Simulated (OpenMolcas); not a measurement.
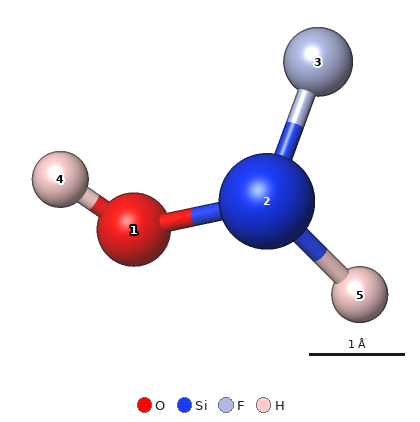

Figure 1. The input geometry (ball-and-stick view, seen on its broad side; atoms are numbered from 1 in the order of the input). Bond lengths as drawn: F–Si 1.60 Å, H–O 0.96 Å, H–Si 1.49 Å and O–Si 1.64 Å.

# Single-point calculation of SiH₂OF (part 1 of 3)

System: SiH₂OF, multiplicity 2.
Method: CASSCF/ANO-R2, sfX2C (OpenMolcas 26.06).

The geometry comes from this level: PBE0-D4/def2-TZVP.

The input
```
&gateway
coord=struct.xyz
basis=ANO-R0
group=NoSym
&seward
&rasscf
fileorb=$CurrDir/step1.RasOrb
spin=2
nactel=5 0 0
inactive=14
ras2=5
orblisting=Nothing
>>> COPY $Project.RunFile RUNFIL1
>>> COPY $Project.RasOrb INPORB
&gateway
coord=struct.xyz
basis=ANO-R2
group=NoSym
ricd
&seward
>>> COPY $Project.RunFile RUNFIL2
&expbas
&rasscf
fileorb=$Project.ExpOrb
spin=2
nactel=5 0 0
inactive=14
ras2=5
orblisting=Few
orbappear=Compact
```

File struct.xyz
```
5

O     -0.615200    -0.884600    -0.276300
Si     0.283900     0.245700     0.493100
F      0.207000     1.646500    -0.283100
H     -1.564500    -0.765100    -0.338000
H      1.688800    -0.242600     0.404400
```

Run as:
```bash
export MOLCAS_MEM=1860
pymolcas step2.inp > step2.log
```

Log
```
--- Start Module: gateway ---

                                              &GATEWAY

                       available to each process: 1.9 GB of memory, 1 thread

++    Symmetry information:
      ---------------------

                    Character Table for C1

                             E
                    a        1  x, y, xy, Rz, z, xz, Ry, yz, Rx, I
--

++    Basis set information:
      ----------------------

      Basis set label: O.ANO-R...2S1P.

      Electronic valence basis set:
      ------------------
      Associated Effective Charge   8.000000 au
      Associated Actual Charge      8.000000 au
      Nuclear Model: Finite nucleus - Gaussian distribution
        Gaussian exponent, Xi/bohr**(-2):  5.86314E+08

      Shell  nPrim  nBasis  Cartesian Spherical Contaminant
         s      13       2        X
         p       8       1        X

      Basis set label: SI.ANO-R...3S2P.

      Electronic valence basis set:
      ------------------
      Associated Effective Charge  14.000000 au
      Associated Actual Charge     14.000000 au
      Nuclear Model: Finite nucleus - Gaussian distribution
        Gaussian exponent, Xi/bohr**(-2):  4.34677E+08

      Shell  nPrim  nBasis  Cartesian Spherical Contaminant
         s      16       3        X
         p      11       2        X

      Basis set label: F.ANO-R...2S1P.

      Electronic valence basis set:
      ------------------
      Associated Effective Charge   9.000000 au
      Associated Actual Charge      9.000000 au
      Nuclear Model: Finite nucleus - Gaussian distribution
        Gaussian exponent, Xi/bohr**(-2):  5.35469E+08

      Shell  nPrim  nBasis  Cartesian Spherical Contaminant
         s      13       2        X
         p       8       1        X

      Basis set label: H.ANO-R...1S.

      Electronic valence basis set:
      ------------------
      Associated Effective Charge   1.000000 au
      Associated Actual Charge      1.000000 au
      Nuclear Model: Finite nucleus - Gaussian distribution
        Gaussian exponent, Xi/bohr**(-2):  2.12482E+09

      Shell  nPrim  nBasis  Cartesian Spherical Contaminant
         s       7       1        X
--

++    Molecular structure info:
      -------------------------

                    ************************************************
                    **** Cartesian Coordinates / bohr, angstrom ****
                    ************************************************

     Center  Label                x              y              z                     x              y              z
        1      O1              -1.162560      -1.671652      -0.522131             -0.615200      -0.884600      -0.276300
        2      SI2              0.536493       0.464306       0.931824              0.283900       0.245700       0.493100
        3      F3               0.391173       3.111434      -0.534981              0.207000       1.646500      -0.283100
        4      H4              -2.956477      -1.445829      -0.638727             -1.564500      -0.765100      -0.338000
        5      H5               3.191369      -0.458448       0.764205              1.688800      -0.242600       0.404400

                    ***************************************
                    *    InterNuclear Distances / bohr    *
                    ***************************************

               1 O1            2 SI2           3 F3            4 H4            5 H5
    1 O1       0.000000
    2 SI2      3.092423        0.000000
    3 F3       5.029131        3.029839        0.000000
    4 H4       1.811830        4.279730        5.655632        0.000000
    5 H5       4.699279        2.815659        4.719432        6.382723        0.000000

                    *******************************************
                    *    InterNuclear Distances / angstrom    *
                    *******************************************

               1 O1            2 SI2           3 F3            4 H4            5 H5
    1 O1       0.000000
    2 SI2      1.636440        0.000000
    3 F3       2.661302        1.603322        0.000000
    4 H4       0.958779        2.264735        2.992832        0.000000
    5 H5       2.486751        1.489983        2.497416        3.377592        0.000000
--

            Nuclear Potential Energy            110.13676688 au

--- Stop Module: gateway /rc=_RC_ALL_IS_WELL_ ---

--- Start Module: seward ---

                                              &SEWARD

                       available to each process: 1.9 GB of memory, 1 thread

               SEWARD will generate:
                  Multipole Moment integrals up to order  2
                  Kinetic Energy integrals
                  Nuclear Attraction integrals (finite nuclei - Gaussian type)
                  One-Electron Hamiltonian integrals
                  Velocity integrals
                  Relativistic X2C integrals
                  Orbital angular momentum around (  0.0628   0.6685   0.1182 )
                  Velocity quadrupole around (  0.0628   0.6685   0.1182 )
                  Atomic mean-field integrals
                  Two-Electron Repulsion integrals

                   Integrals are discarded if absolute value <: 1.00E-14
                   Integral cutoff threshold is set to       <: 1.00E-16

            Nuclear Potential Energy            110.13676688 au

      Basis set specifications :
      Symmetry species         a
      Basis functions           21

--- Stop Module: seward /rc=_RC_ALL_IS_WELL_ ---
--- Module seward spent 2 seconds ---

--- Start Module: rasscf ---

                                              &RASSCF

                       available to each process: 1.9 GB of memory, 1 thread

      Header of the ONEINT file:
      --------------------------

      OrdInt status: non-squared

      Cartesian coordinates in angstrom:
      -----------------------------------------------------
      No.  Label        X            Y            Z
      -----------------------------------------------------
       1   O1        -0.61520000  -0.88460000  -0.27630000
       2   SI2        0.28390000   0.24570000   0.49310000
       3   F3         0.20700000   1.64650000  -0.28310000
       4   H4        -1.56450000  -0.76510000  -0.33800000
       5   H5         1.68880000  -0.24260000   0.40440000
      -----------------------------------------------------
      Nuclear repulsion energy =  110.13676688

++    Wave function specifications:
      -----------------------------

      Number of closed shell electrons          28
      Number of electrons in active shells       5
      Max number of holes in RAS1 space          0
      Max nr of electrons in RAS3 space          0
      Number of inactive orbitals               14
      Number of active orbitals                  5
      Number of secondary orbitals               2
      Spin quantum number                      0.5
      State symmetry                             1
--

++    Orbital specifications:
      -----------------------

      Symmetry species                           1
                                                 a
      Frozen orbitals                            0
      Inactive orbitals                         14
      Active orbitals                            5
      RAS1 orbitals                              0
      RAS2 orbitals                              5
      RAS3 orbitals                              0
      Secondary orbitals                         2
      Deleted orbitals                           0
      Number of basis functions                 21
--

++    CI expansion specifications:
      ----------------------------

      Number of CSFs                            75
      Number of determinants                   100
      Number of root(s) required                 1
      Root chosen for geometry opt.              1
      CI root used                               1

      highest root included in the CI            1
      max. size of the explicit Hamiltonian     75
--

++    Optimization specifications:
      ----------------------------

      RASSCF algorithm: Conventional
      Maximum number of macro iterations       200
      Maximum number of SX iterations          100
      Threshold for RASSCF energy            1.000E-08
      Threshold for max MO rotation          1.000E-01
      Threshold for max BLB element          1.000E-04
      Level shift parameter                  5.000E-01
      Make Quasi-Newton update
--

      The MO-coefficients are taken from the file:
      step1.RasOrb
      Title: RASSCF canonical orbitals for CASPT2

      Total molecular charge    0.00

      ************************************************************************************************************************
      *                                            Wave function control section                                             *
      ************************************************************************************************************************

                                         RASSCF iterations: Energy and convergence statistics
                                         ----------------------------------------------------

          iter iter root      energy       change     param      element    value   shift minimum  type update hh:mm:ss
 Nr of preliminary CI iterations:   1
        1   1    8    1  -464.64926624    0.00E+00  -3.10E-01*  12  19 1  7.45E-03*  0.13   0.00    SX    NO    0:00:00
        2   1   11    1  -464.65780105   -8.53E-03*  1.28E-01*  12  18 1 -7.27E-03*  0.13   0.00    SX    NO    0:00:00
        3   1    9    1  -464.66036505   -2.56E-03*  4.63E-02   10  21 1  4.08E-03*  0.12   0.00    SX    NO    0:00:00
        4   1    9    1  -464.66133067   -9.66E-04*  4.83E-02   16  20 1  1.86E-03*  0.12   0.00    SX    NO    0:00:00
        5   1    9    1  -464.66209177   -7.61E-04*  2.08E-01*  18  21 1  1.79E-03*  0.12   2.50    QN   YES    0:00:00
        6   1    9    1  -464.66485151   -2.76E-03* -1.36E-01*  10  21 1 -5.57E-03*  0.12   1.48    QN   YES    0:00:00
        7   1   14    1  -464.66562223   -7.71E-04*  1.01E-01*  11  18 1  7.68E-03*  0.11   1.34    QN   YES    0:00:00
        8   1   13    1  -464.66610773   -4.85E-04*  2.05E-01*  12  18 1  8.91E-03*  0.10   2.38    QN   YES    0:00:00
        9   1   35    1  -464.66695806   -8.50E-04*  1.29E-01*  12  18 1  1.17E-02*  0.11   1.45    QN   YES    0:00:00
       10   1   10    1  -464.66742813   -4.70E-04* -1.16E-01*  15  20 1 -1.24E-02*  0.12   1.79    QN   YES    0:00:00
       11   1   11    1  -464.66786651   -4.38E-04* -1.18E-01*  15  20 1 -1.15E-02*  0.12   1.39    QN   YES    0:00:00
       12   1   17    1  -464.66755921    3.07E-04*  7.03E-02   15  20 1 -1.09E-02*  0.13  -0.50    SX   YES    0:00:00
       13   1   24    1  -464.67061542   -3.06E-03*  1.94E-01*  15  20 1 -6.80E-03*  0.13   2.50    QN   YES    0:00:00
       14   1   12    1  -464.67397295   -3.36E-03*  1.78E-01*  10  18 1  4.32E-03*  0.13   1.53    QN   YES    0:00:00
       15   1   10    1  -464.67503414   -1.06E-03*  1.15E-01*  12  18 1 -5.36E-03*  0.13   0.73    QN   YES    0:00:00
       16   1   10    1  -464.67597572   -9.42E-04* -4.74E-02   12  18 1 -5.68E-03*  0.13   1.17    QN   YES    0:00:00
       17   1   10    1  -464.67632982   -3.54E-04* -9.65E-02   14  18 1 -3.83E-03*  0.13   2.02    QN   YES    0:00:00
       18   1    9    1  -464.67672374   -3.94E-04*  6.52E-02   10  18 1  2.26E-03*  0.13   1.34    QN   YES    0:00:00
       19   1    9    1  -464.67698327   -2.60E-04* -5.04E-02   12  18 1  2.93E-03*  0.13   1.29    QN   YES    0:00:00
       20   1    9    1  -464.67714385   -1.61E-04* -3.59E-02   12  18 1  2.97E-03*  0.13   1.41    QN   YES    0:00:00
       21   1    9    1  -464.67724525   -1.01E-04*  2.05E-02   14  18 1  1.75E-03*  0.14   1.25    QN   YES    0:00:00
       22   1    9    1  -464.67729628   -5.10E-05*  1.66E-02   15  20 1 -7.71E-04*  0.14   1.52    QN   YES    0:00:00
       23   1    8    1  -464.67732482   -2.85E-05*  1.07E-02    8  19 1 -4.78E-04*  0.14   1.41    QN   YES    0:00:00
       24   1    8    1  -464.67733336   -8.54E-06* -6.41E-03   14  18 1 -4.61E-04*  0.14   1.48    QN   YES    0:00:00
       25   1    7    1  -464.67733642   -3.06E-06* -4.40E-03   14  18 1 -2.87E-04*  0.14   1.55    QN   YES    0:00:00
       26   1    7    1  -464.67733759   -1.17E-06* -2.28E-03   13  19 1 -1.12E-04*  0.14   1.45    QN   YES    0:00:00
       27   1    7    1  -464.67733795   -3.60E-07*  1.10E-03   13  18 1 -6.05E-05   0.14   1.48    QN   YES    0:00:00
       28   1    7    1  -464.67733808   -1.28E-07*  6.48E-04   14  18 1  5.95E-05   0.14   1.51    QN   YES    0:00:00
       29   1    6    1  -464.67733814   -5.39E-08* -3.87E-04   12  18 1 -3.71E-05   0.14   1.48    QN   YES    0:00:00
       30   1    6    1  -464.67733816   -2.21E-08* -2.59E-04   12  18 1 -3.17E-05   0.14   1.48    QN   YES    0:00:00
       31   1    6    1  -464.67733817   -8.44E-09   1.29E-04   12  18 1 -1.56E-05   0.14   1.52    QN   YES    0:00:00
      Convergence after 31 iterations
       32   1    6    1  -464.67733817   -3.18E-09   1.29E-04   14  18 1 -1.37E-05   0.14   1.52    QN   YES    0:00:00

      ************************************************************************************************************************
                                                      Wave function printout:
                       occupation of active orbitals, and spin coupling of open shells (u,d: Spin up or down)
      ************************************************************************************************************************

      Note: transformation to natural orbitals
      has been made, which may change the order of the CSFs.

      printout of CI-coefficients larger than  0.05 for root  1
      energy=    -464.677338
      conf/sym  11111     Coeff  Weight
             1  22u00  -0.98756 0.97527
            36  uduud   0.06534 0.00427
            38  02u20  -0.07768 0.00603

      Natural orbitals and occupation numbers for root  1
      sym 1:   1.970642   1.982295   1.001550   0.026663   0.018850

      ************************************************************************************************************************
      *                                                    Final results                                                     *
      ************************************************************************************************************************

++    Final optimization conditions:
      ------------------------------

      Average CI energy                            -464.67733817
      RASSCF energy for state  1                   -464.67733817
      Super-CI energy                                -0.00000000
      RASSCF energy change                           -0.00000000
      Max change in MO coefficients              -1.500E-04
      Max non-diagonal density matrix element     1.294E-04
      Maximum BLB matrix element                 -1.375E-05
      (orbital pair  14,  18 in symmetry   1)
      Norm of electronic gradient            2.383E-05
--

      Final state energy(ies):
      ------------------------

::    RASSCF root number  1 Total energy:   -464.67733817
      Von Neumann Entropy (Root   1) =  0.67986
```

The OpenMolcas run behind this (5 atoms in its input) took 56 s (wall time) on one thread of AMD EPYC 7R43 (Zen 3). The host was shared with other jobs, which can slow a run.
